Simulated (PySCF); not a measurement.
CH7ClSi2: core-level calculation

CH7ClSi2, computed with delta-SCF UKS SCAN, pcX-2 on the ionised atom, pcseg-1 elsewhere, non-relativistic (PySCF 2.14.0).

It belongs to a series of runs on one base structure; here: no relativity. Figures and captions count atoms from 1; the log counts them from 0 in places.

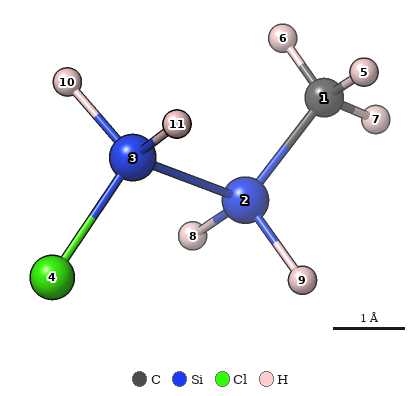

Figure 1. The structure (ball-and-stick view, seen at a tilt; atoms are numbered from 1 in the order of the input). Bond lengths as drawn: Cl–Si 2.08 Å, C–H 1.10 Å, C–Si 1.88 Å, H–Si 1.49 to 1.50 Å and Si–Si 2.34 Å.

### The input
```
{"job": {"kind": "xps", "x2c": false}, "charge": 0, "multiplicity": 1}
C     -0.470099     1.148285     0.509818
Si     0.931163     0.213948    -0.335353
Si     3.005956     1.245800     0.013583
Cl     4.446647     0.125521    -0.989925
H     -0.557237     2.170635     0.111515
H     -0.305638     1.214015     1.595962
H     -1.428442     0.633781     0.340198
H      1.034275    -1.182956     0.191293
H      0.704361     0.140563    -1.812495
H      3.376608     1.291444     1.460434
H      3.048740     2.640295    -0.520796
```

The first line tells a small driver script what to run in PySCF; the rest is the geometry in Å.

Launched with:
```bash
OMP_NUM_THREADS=1 python <driver script> task.json out
```

### Log
```
ground state, core basis on atom 0 (C), 134 functions
  cycle   1  E = -1081.49081687  |g| = 4.27e-01
  cycle   2  E = -1081.44638966  |g| = 5.75e-01
  cycle   3  E = -1081.53956697  |g| = 4.09e-02
  cycle   4  E = -1081.54004574  |g| = 1.67e-02
  cycle   5  E = -1081.54013305  |g| = 4.90e-03
  cycle   6  E = -1081.54014030  |g| = 2.08e-03
  cycle   7  E = -1081.54014099  |g| = 4.17e-04
  E(ground) = -1081.60971071 Eh
hole in C 1s of atom 0
  cycle   1  E = -1070.29681446  |g| = 1.50e+00
  cycle   2  E = -1069.69826494  |g| = 1.74e+00
  cycle   3  E = -1070.82407312  |g| = 3.11e-01
[... 67 cycles left out ...]
  cycle   9  E = -977.98500258  |g| = 5.39e-04
  cycle  10  E = -977.98500433  |g| = 1.54e-04
  E(ion) = -978.04671096 Eh   <S^2> = 0.7521   hole on atom = 1.000   binding energy = 2818.275 eV
hole in Cl 2p of atom 3
  cycle   1  E = -1073.50875131  |g| = 1.70e+00
  cycle   2  E = -1073.52994058  |g| = 1.23e+00
  cycle   3  E = -1073.93563890  |g| = 2.34e-01
  cycle   4  E = -1073.96026336  |g| = 1.39e-01
  cycle   5  E = -1073.97191066  |g| = 3.75e-02
  cycle   6  E = -1073.97266208  |g| = 8.10e-03
  cycle   7  E = -1073.97270332  |g| = 2.43e-03
  cycle   8  E = -1073.97270714  |g| = 3.59e-04
  E(ion) = -1074.03488038 Eh   <S^2> = 0.7516   hole on atom = 1.001   binding energy = 206.304 eV
  2p3/2 = 205.721 eV   2p1/2 = 207.347 eV
```

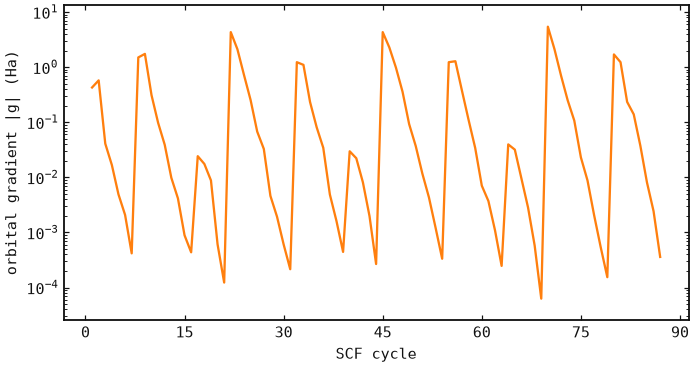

Figure 2. Convergence of the self-consistent field: orbital gradient |g| against the SCF cycle. All cycles printed in the log are drawn one after another.

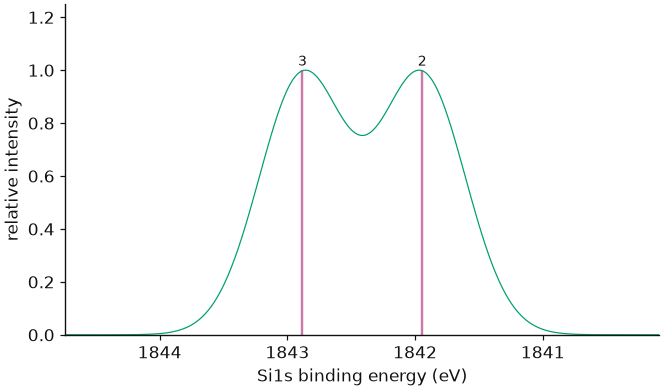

Figure 3. Si1s binding energies by ΔSCF of the atoms computed, labelled by atom number, with a Gaussian envelope of 0.8 eV full width. They run from 1841.94 eV (atom 2) to 1842.88 eV (atom 3).

### Summary

```csv
quantity,value
outcome,converged
hardware,"1 CPU thread, shared host"
wall time,25 s
peak memory,0.51 GiB
```

Hardware: one thread of Arm Neoverse V1. The machine was shared with other jobs.
